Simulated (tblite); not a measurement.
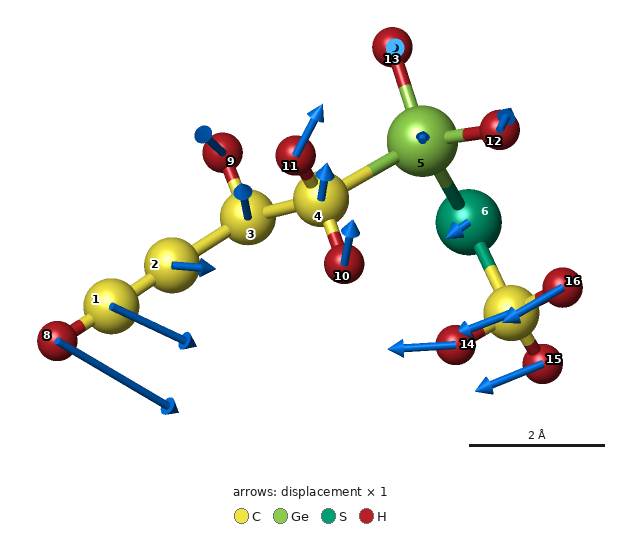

This is a relaxation of C5H9GeS (multiplicity 2). The starting structure is drawn; blue arrows show the displacements, at their true length. The two geometries are superimposed by the best rigid fit.

The picture is a ball-and-stick view, seen at a tilt.

Theory: GFN2-xTB geometry optimisation, gas phase (tblite). 

Q: What happened in the run?

A: The atom that moves furthest after the best rigid fit is an H atom (2.63 Å). By element the largest moves are H 2.63 Å, C 1.67 Å, S 0.44 Å, Ge 0.22 Å. Near-neighbour distances that change, for instance: C–Ge 1.936 → 2.049 Å, C–C 1.466 → 1.366 Å, C–C 1.512 → 1.462 Å, Ge–H 1.553 → 1.512 Å. Among the angles between lasting bonds that change: C–C–H 108.3° → 118.8°, C–C–C 111.7° → 122.1°, C–C–H 109.8° → 119.0°. Among other motions, groups turn about Ge–S by about 20°. The energy falls by 84.5 kJ/mol in 197 geometry steps.

The GFN2-xTB geometry optimisation behind this (16 atoms in its input) needed 1.5 s of wall time on one thread of Arm Neoverse V1, with a peak memory of 0.17 GiB. The host was shared with other jobs, which can slow a run.
